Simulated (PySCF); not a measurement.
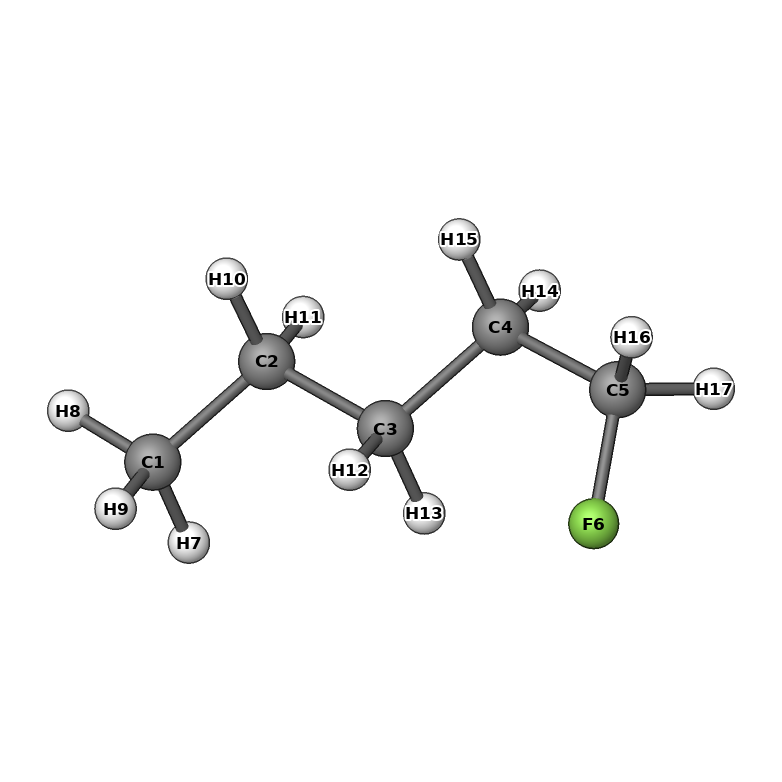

The questions are on isotropic NMR shieldings of the C atoms. Geometry: an image of a reaction path computed with GFN2-xTB, not a minimum. Level of theory: GIAO PBE0/pcSseg-1 NMR shielding, non-relativistic, gas phase (PySCF 2.14.0).

Give the isotropic NMR shieldings of the C atoms atom by atom.

```json
{"atom": "C1", "σ (ppm)": "169.8"}
{"atom": "C2", "σ (ppm)": "158.5"}
{"atom": "C3", "σ (ppm)": "157.7"}
{"atom": "C4", "σ (ppm)": "153.8"}
{"atom": "C5", "σ (ppm)": "104.7"}
```

The PBE0/pcSseg-1 NMR shielding run behind this (17 atoms in its input) took 15 s on one thread of Intel Xeon Platinum 8488C, with a peak memory of 0.82 GiB. The host was shared with other jobs, which can slow a run.
